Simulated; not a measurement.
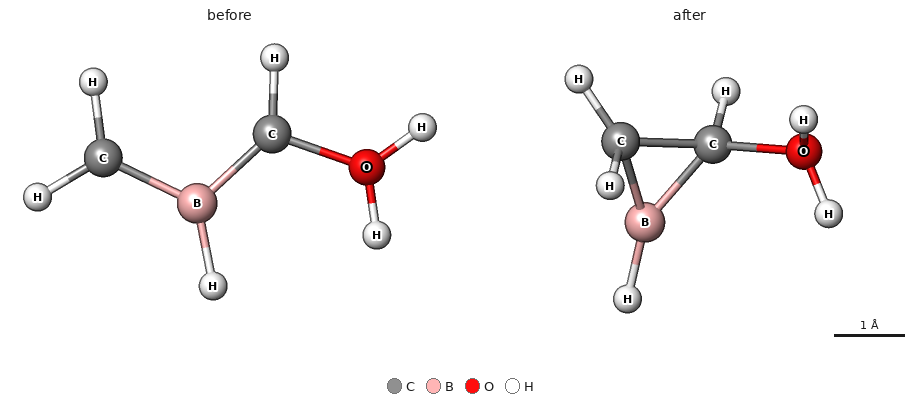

The structure of C2H6BO (charge +1) before (left) and after (right) a relaxation, at one scale.

The picture is a ball-and-stick view, seen face on.



These are results of an electronic-structure code, RKS PBE0-D4/def2-TZVP, not measurements. Settings: force threshold 0.005 eV/Å; at most 200 steps.

Describe what moved and what it gained.

Answer. The atom that moves furthest after the best rigid fit is an H atom (2.01 Å). By element the largest moves are H 2.01 Å, C 0.90 Å, B 0.78 Å, O 0.49 Å. Near-neighbour distances that change, for instance: C–C 2.465 → 1.479 Å, C–O 1.451 → 1.538 Å, B–C 1.476 → 1.518 Å, B–H 1.216 → 1.177 Å. New bonds form: C–C (2.46 → 1.48 Å). Among the angles between lasting bonds that change: C–B–C 111.4° → 58.0°, C–B–H 121.8° → 152.1°, B–C–H 123.3° → 94.4°. The energy falls by 96.7 kJ/mol in 44 accepted moves (50 points after the start). The largest force component goes from 0.73 to 0.0027 eV/Å. The line search rejected the trial steps at points 2, 14, 23, 27, 31, 43 of the run, counted from 0.

Cost: the PBE0-D4/def2-TZVP run behind this (10 atoms in its input) took 2.5 min of wall time on 2 threads of Arm Neoverse V2. Command: `dft run in.yaml --threads 2 --pin off --events-out ev --progress --plain --max-ram 4352MiB`. The host was shared, and the program was a development build.
